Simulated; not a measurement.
```xyz
6
charge 0, multiplicity 1
C    -0.2513   -0.2727   -0.6296
Si    1.1707    0.0594    0.5742
H    -1.1368   -0.5761   -0.0548
H    -0.0145   -1.1266   -1.2758
H    -0.5121    0.5858   -1.2497
H     1.1760   -1.3641    1.1373
```

What structure does this define?

Formula CH4Si. Coordination: 1 C tetrahedral; 1 Si bent.

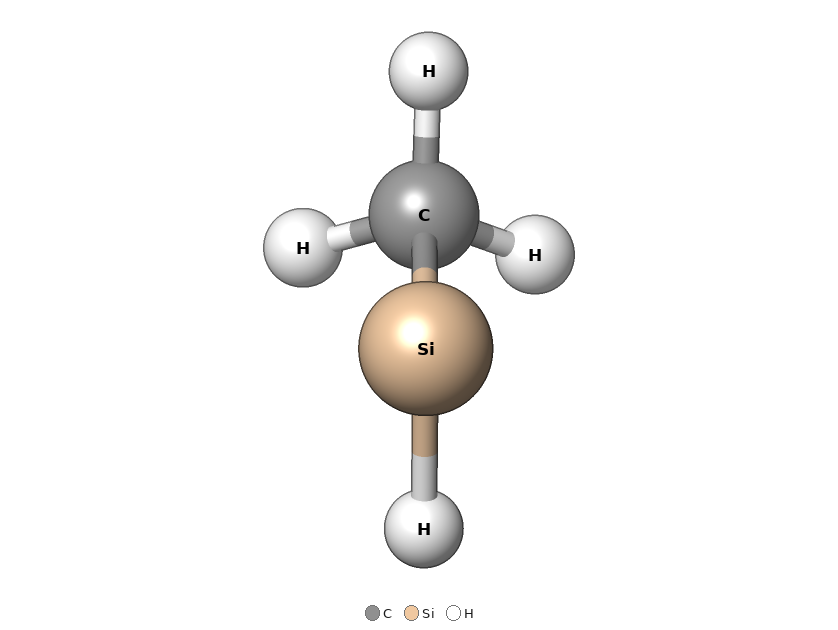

(Drawn from a calculation with the program.)

Cost: the r2SCAN-D4/def2-TZVPP run behind this (6 atoms in its input) took 1.1 s of wall time on 2 threads of Intel Xeon Platinum 8488C. The host was shared with other jobs. The program was a development build.
